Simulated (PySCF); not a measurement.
Run report: Ge2O2, frequency calculation

The run: frequency calculation of Ge2O2, multiplicity 3. Method and program: UKS-based PBE0, Ge def2-TZVP, O def2-TZVP; non-relativistic Hamiltonian; density fitting (PySCF 2.14.0).

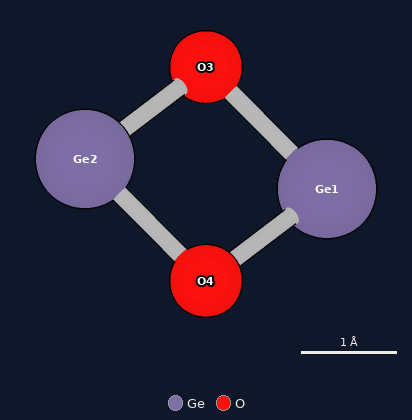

Fig. 1: The structure (ball-and-stick view, seen at a tilt; atoms are numbered from 1 in the order of the input). Sticks mark near contacts. Bond lengths as drawn: Ge–O 1.82 Å.

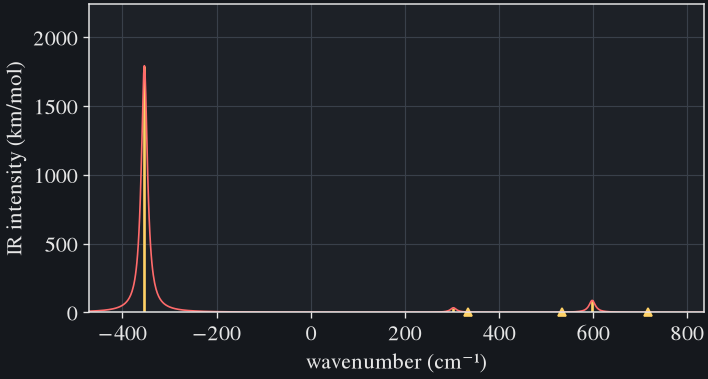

Fig. 2: Harmonic infrared spectrum, unscaled: sticks (degenerate modes added up, dark ones marked on the axis) with a Lorentzian envelope of 16 cm⁻¹ full width, scaled to the tallest stick; imaginary modes are drawn at negative wavenumbers. 6 modes from 353i to 718 cm⁻¹, 1 imaginary beyond 8i (353i cm⁻¹): a first-order saddle point, if the geometry is stationary. The strongest line is at 353i cm⁻¹ (1794 km/mol). All modes, in cm⁻¹ (km/mol): 353i (1794), 304 (33), 335 (0.0), 534 (0.0), 598 (87), 718 (0.0).

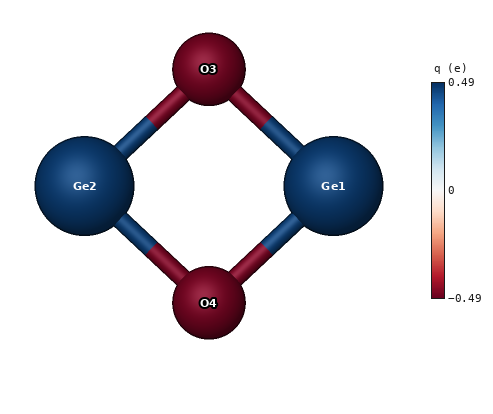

Fig. 3: Mulliken charges, as the colour of each atom (ball-and-stick view, seen on its broad side; atoms are numbered from 1 in the order of the input). By element: Ge +0.47 and O −0.47 e.

The input and output of the run follow.

## Input file
```python
from pyscf import gto, scf, dft
mol = gto.M(atom='''
Ge     1.324513    -0.000000     0.000000
Ge    -1.324513     0.000000     0.000000
O      0.000000     1.247159     0.000000
O     -0.000000    -1.247159     0.000000''',
    basis={'Ge': 'def2-TZVP', 'O': 'def2-TZVP'},
    charge=0, spin=2)
mf = dft.UKS(mol, xc='PBE0')
mf.grids.atom_grid = (75, 302)
aux = {'Ge': 'def2-universal-JKFIT', 'O': 'def2-universal-JKFIT'}
mf = mf.density_fit(auxbasis=aux)
mf.conv_tol = 1e-09
mf.diis_space = 10
mf.max_cycle = 60
mf.verbose = 4
mf.kernel()
```

The script is an equivalent of the set-up of the self-consistent field. The run itself was carried out by a driver, which started from the orbitals of the step before it where there was one and computed the further properties.

Command:
```bash
OMP_NUM_THREADS=4 python axn.py task.json out
```

## The program's output
```
init E= -4303.82649335968
  alpha nocc = 41  HOMO = -0.163800612518678  LUMO = -0.0369217988968386
  beta  nocc = 39  HOMO = -0.316533422939391  LUMO = -0.190810116637124
cycle= 1 E= -4303.82649335923  delta_E= 4.51e-10  |g|= 3.55e-05  |ddm|= 2.68e-05
  alpha nocc = 41  HOMO = -0.163800636274686  LUMO = -0.0369219354717602
  beta  nocc = 39  HOMO = -0.316533497676842  LUMO = -0.190810365345556
cycle= 2 E= -4303.82649335563  delta_E= 3.6e-09  |g|= 0.000101  |ddm|= 7.59e-05
  alpha nocc = 41  HOMO = -0.163800631954111  LUMO = -0.0369218619018762
  beta  nocc = 39  HOMO = -0.316533444299211  LUMO = -0.190810264376829
cycle= 3 E= -4303.82649335974  delta_E= -4.11e-09  |g|= 1.09e-06  |ddm|= 5.58e-05
  alpha nocc = 41  HOMO = -0.163800629818887  LUMO = -0.0369218314820891
  beta  nocc = 39  HOMO = -0.316533413338106  LUMO = -0.19081022292783
cycle= 4 E= -4303.82649335974  delta_E= 3.64e-12  |g|= 4.26e-07  |ddm|= 1.44e-06
  alpha nocc = 41  HOMO = -0.163800637781122  LUMO = -0.0369218535239648
  beta  nocc = 39  HOMO = -0.316533415332827  LUMO = -0.1908102563686
Extra cycle  E= -4303.82649335974  delta_E= 1.82e-12  |g|= 1.07e-06  |ddm|= 2.09e-06
converged SCF energy = -4303.82649335974  <S^2> = 2.0121637  2S+1 = 3.0080982
```

## Results in brief

| quantity | value |
| --- | --- |
| outcome | converged |
| total energy | −4303.826493 hartree |
| ⟨S²⟩ | 2.012 |
| zero-point energy | 0.005669 hartree |
| dipole moment | 0.00 D |
| wavenumbers, lowest and highest | 353i and 718 cm⁻¹ |
| hardware | 4 threads of Arm Neoverse V1, 24 GiB of memory available, shared host |
| wall time | 3.5 min (CPU time 9.4 min) |
| peak memory | 1.7 GiB |
